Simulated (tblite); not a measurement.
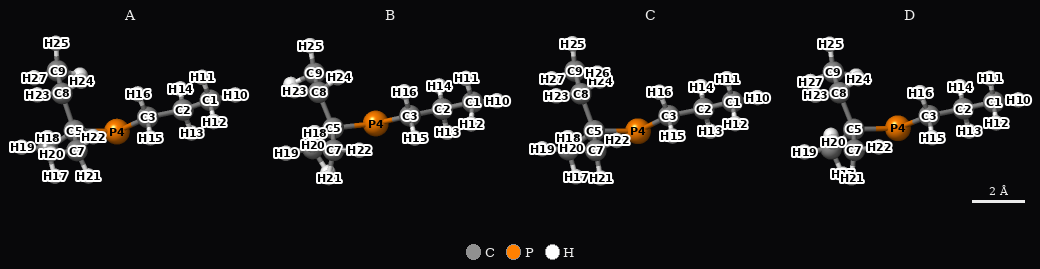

4 geometries from one relaxation of C8H18P (charge −1), in shuffled order. Style: ball-and-stick. Shown at a tilt.

Computed with tblite 0.8.0, GFN2-xTB geometry optimisation, gas phase. 

Put them in the order of the run, from the start to the converged end.

Answer. B, D, C, A. They are steps 0, 13, 31, 85, at +22.7 kcal/mol, +4.01 kcal/mol, +1.27 kcal/mol relative to the last. After 85 geometry steps the energy has fallen by 22.7 kcal/mol. The atom that moves furthest after the best rigid fit is an H atom (0.77 Å). Largest moves by element: H 0.77 Å, P 0.46 Å, C 0.22 Å. Near-neighbour distances that change, for instance: C–P 1.830 → 1.910 Å, C–P 1.815 → 1.884 Å, C–C 1.487 → 1.531 Å, C–H 1.119 → 1.090 Å. Among the angles between lasting bonds that change: C–P–C 112.1° → 99.2°, C–C–C 115.9° → 108.0°, C–C–H 115.4° → 108.9°. Groups turn about C–C by about 40°.
